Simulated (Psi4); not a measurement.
# SCAN/def2-SV(P) (core potential, sweep point 1) run of HfH4 (SMILES [H][Hf]([H])([H])[H])

What is the vertical ionisation energy of HfH4 at SCAN/def2-SV(P) (core potential, sweep point 1)? 

The calculation is run with Psi4 1.11.

### Step 1. Starting point

HfH4: 5 atoms, total charge 0, spin state singlet. SMILES: `[H][Hf]([H])([H])[H]`. The shape comes from GFN2-xTB, which is rough for such elements, and wasn't checked as a minimum.

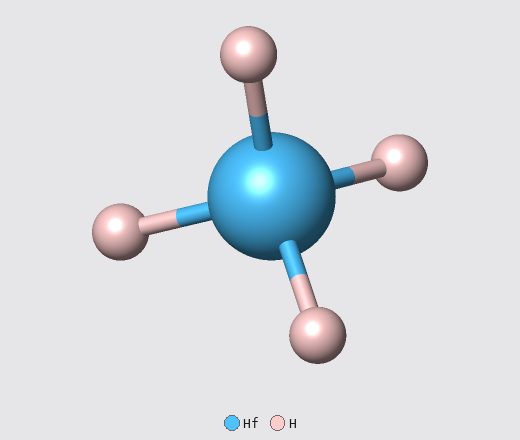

The structure, seen from a chosen angle (hafnium blue, hydrogen pink).

### Step 2. A single-point energy at SCAN/def2-SV(P) (core potential, sweep point 1)

File job.dat:

```
memory 1.6 GB

molecule m {
  0 1
  Hf     0.00013228     0.00034015    -0.00026456
  H      0.01970984    -0.03356154     3.52169361
  H      3.31310564     0.01942638    -1.19266285
  H     -1.67429735     2.88253154    -1.13738836
  H     -1.65865041    -2.86875544    -1.19137784
  units bohr
  symmetry c1
}

set {
  basis def2-SV(P)
  reference rks
  puream true
  scf_type pk
  dft_radial_points 99
  dft_spherical_points 590
}

energy_value, wavefunction = energy("scan", return_wfn=True)
print_variables()
```

On the command line:

```
$ psi4 -n 1 job.dat job.out
```

job.out:

```text
[...]
    !!!  WARNING: ECP capability is in beta. Please check occupations closely.  !!!
[...]
  Running in c1 symmetry.
[...]
  Nuclear repulsion =   14.673090968919292
[...]
  Multiplicity = 1
[...]
  Nalpha       = 8
  Nbeta        = 8
[...]
    Number of basis functions: 33
[...]
   @RKS iter   1:   -50.28644417379441   -5.20586e-01   4.80104e-03 DIIS/ADIIS
[...]
   @RKS iter   7:   -50.31252419098986   -6.39474e-09   4.57089e-07 DIIS
[...]
    Orbital Energies [Eh]
    ---------------------
    Doubly Occupied:
       1A     -2.461381     2A     -1.311348     3A     -1.311342
       4A     -1.311331     5A     -0.325636     6A     -0.275627
       7A     -0.275587     8A     -0.275568
[...]
  @RKS Final Energy:   -50.31252419098986
   => Energetics <=
    Nuclear Repulsion Energy =             14.6730909689192917
    One-Electron Energy =                -110.1357679672802306
    Two-Electron Energy =                  52.4645838521410752
    DFT Exchange-Correlation Energy =      -7.3144310447700072
    Empirical Dispersion Energy =           0.0000000000000000
    VV10 Nonlocal Energy =                  0.0000000000000000
    Total Energy =                        -50.3125241909898619
[...]
 Multipole Moments:
 ------------------------------------------------------------------------------------
     Multipole            Electronic (a.u.)      Nuclear  (a.u.)        Total (a.u.)
 ------------------------------------------------------------------------------------
 L = 1.  Multiply by 2.5417464519 to convert [e a0] to [Debye]
 Dipole X            :          0.0011413           -0.0006034            0.0005378
 Dipole Y            :          0.0021879           -0.0015689            0.0006190
 Dipole Z            :         -0.0017233            0.0012069           -0.0005164
 Magnitude           :                                                    0.0009691
[...]
```

It took 6.3 s on 1 thread of Intel Xeon 6975P-C (Granite Rapids), shared host; peak memory 0.88 GiB.

### Step 3. The doublet cation, same level

File h4hf.in:

```
memory 1600 mb

molecule {
  1 2
  Hf     0.00013228     0.00034015    -0.00026456
  H      0.01970984    -0.03356154     3.52169361
  H      3.31310564     0.01942638    -1.19266285
  H     -1.67429735     2.88253154    -1.13738836
  H     -1.65865041    -2.86875544    -1.19137784
  units au
  symmetry c1
}

set reference uks
set puream true
set scf_type pk
set dft_radial_points 99
set dft_spherical_points 590
set maxiter 150

E, wfn = energy("scan/def2-SV(P)", return_wfn=True)
```

On the command line:

```
$ psi4 -n 1 h4hf.in h4hf.out
```

h4hf.out:

```text
[...]
    !!!  WARNING: ECP capability is in beta. Please check occupations closely.  !!!
[...]
  Running in c1 symmetry.
[...]
  Nuclear repulsion =   14.673090968919292
[...]
  Multiplicity = 2
[...]
  Nalpha       = 8
  Nbeta        = 7
[...]
    Number of basis functions: 33
[...]
   @UKS iter   1:   -49.88183685762558   -1.15978e-01   5.63226e-03 ADIIS/DIIS
[...]
   @UKS iter  22:   -49.92572821971126   -3.48329e-09   1.58751e-07 DIIS
[...]
   @S^2 Observed:                7.654770411E-01
[...]
    Orbital Energies [Eh]
    ---------------------
    Alpha Occupied:
       1A     -2.725007     2A     -1.578078     3A     -1.578066
       4A     -1.566291     5A     -0.579929     6A     -0.541968
       7A     -0.537235     8A     -0.537143
    Alpha Virtual:
       9A     -0.357679    10A     -0.352906    11A     -0.302583
      12A     -0.296095    13A     -0.295972    14A     -0.123076
      15A     -0.064942    16A     -0.064778    17A     -0.061908
      18A     -0.061748    19A     -0.005641    20A     -0.002092
      21A      0.013782    22A      0.014182    23A      0.014261
      24A      0.420740    25A      0.427613    26A      0.427826
[...]
  @UKS Final Energy:   -49.92572821971126
   => Energetics <=
    Nuclear Repulsion Energy =             14.6730909689192917
    One-Electron Energy =                -106.0289355925771133
    Two-Electron Energy =                  48.4333143886289079
    DFT Exchange-Correlation Energy =      -7.0031979846823544
    Empirical Dispersion Energy =           0.0000000000000000
    VV10 Nonlocal Energy =                  0.0000000000000000
    Total Energy =                        -49.9257282197112602
[...]
 Multipole Moments:
 ------------------------------------------------------------------------------------
     Multipole            Electronic (a.u.)      Nuclear  (a.u.)        Total (a.u.)
 ------------------------------------------------------------------------------------
 L = 1.  Multiply by 2.5417464519 to convert [e a0] to [Debye]
 Dipole X            :         -0.0017752           -0.0006034           -0.0023787
 Dipole Y            :          0.0015151           -0.0015689           -0.0000538
 Dipole Z            :         -0.0007797            0.0012069            0.0004272
 Magnitude           :                                                    0.0024173
[...]
```

It took 22 s on 1 thread of Intel Xeon 6975P-C (Granite Rapids), shared host; peak memory 0.88 GiB.

### Step 4. What came out

Level: SCAN/def2-SV(P) (core potential, sweep point 1).

| quantity | value |
| --- | --- |
| singlet HfH4: total energy | -50.31252 Eh |
| singlet HfH4: dipole moment | 0.00 D |
| singlet HfH4: HOMO energy | -7.50 eV |
| singlet HfH4: LUMO energy | -2.96 eV |
| singlet HfH4: HOMO–LUMO gap | 4.54 eV |
| doublet cation: total energy | -49.92573 Eh |
| doublet cation: HOMO energy (highest over α and β) | -13.79 eV |
| doublet cation: LUMO energy (lowest over α and β) | -13.58 eV |
| doublet cation: ⟨S²⟩ | 0.765 |
| vertical ionisation energy (to the doublet cation) | 10.525 eV |

In words: Removing an electron at fixed nuclei costs 10.53 eV (1016 kJ/mol). −ε(HOMO) before ionisation, 7.50 eV, is 3.03 eV below this ionisation energy.
